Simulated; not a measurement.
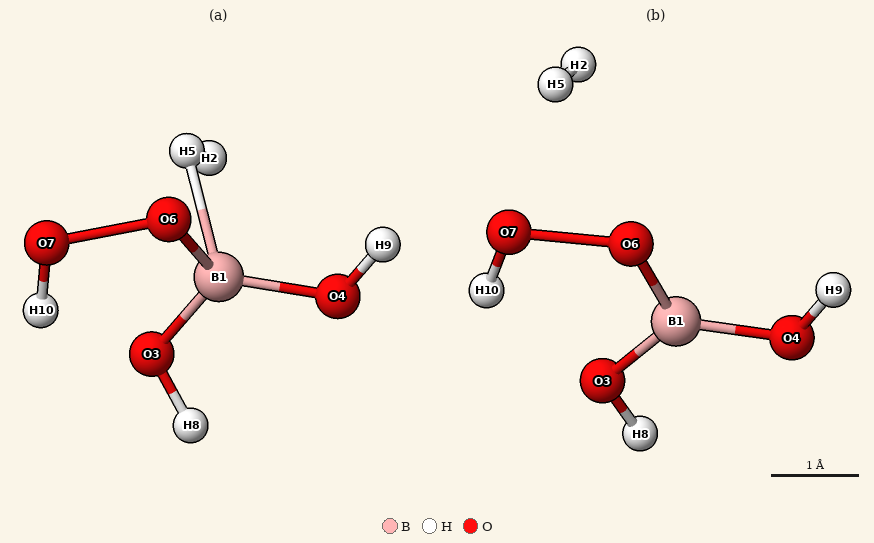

The structure of BH₅O₄ (started from a transition state, displaced along its imaginary mode) before (left) and after (right) a relaxation, at one scale.

The picture is a ball-and-stick view, seen at a tilt.

All numbers below come from RKS PBE0-D4/def2-TZVP.

The input:
```yaml
crystal:
  periodic: [false, false, false]
  atoms:
    - {symbol: B, position_ang: [-0.217983, -0.191013, 0.124050]}
    - {symbol: H, position_ang: [-0.289652, 1.228808, 1.046442]}
    - {symbol: O, position_ang: [0.996749, -0.721420, 0.574365]}
    - {symbol: O, position_ang: [-1.368112, -0.846937, 0.581551]}
    - {symbol: H, position_ang: [-0.279865, 1.335443, 0.345384]}
    - {symbol: O, position_ang: [-0.238033, 0.535265, -1.066295]}
    - {symbol: O, position_ang: [1.090416, 0.727661, -1.604763]}
    - {symbol: H, position_ang: [0.919959, -1.633650, 0.861029]}
    - {symbol: H, position_ang: [-2.193588, -0.493516, 0.244578]}
    - {symbol: H, position_ang: [1.580008, 0.059260, -1.106440]}
basis:
  gaussian: {orbitals: def2-TZVP}
hamiltonian: {xc: pbe0, dispersion: d4}
relax: {f_tol: 0.005, max_steps: 200}
```

Q: Describe what moved and what it gained.

A: H2 moves most after the best rigid fit: 1.44 Å. By element the largest moves are H 1.44 Å, B 0.65 Å, O 0.61 Å. Some distances before and after: B1–H2 1.695 → 3.676 Å, B1–H5 1.544 → 3.300 Å, H2–H5 0.709 → 0.747 Å, B1–O3 1.400 → 1.364 Å. Among the angles between lasting bonds that change: O3–B1–O4 115.5° → 122.1°, O6–O7–H10 100.4° → 103.2°, B1–O6–O7 112.0° → 114.5°. Among other motions, groups turn about B1–O3 by about 35°. The energy falls by 1.385 eV in 26 geometry steps. The largest force component goes from 3.1 to 0.0024 eV/Å. The run took of the order of 3 core-minutes on a shared host.
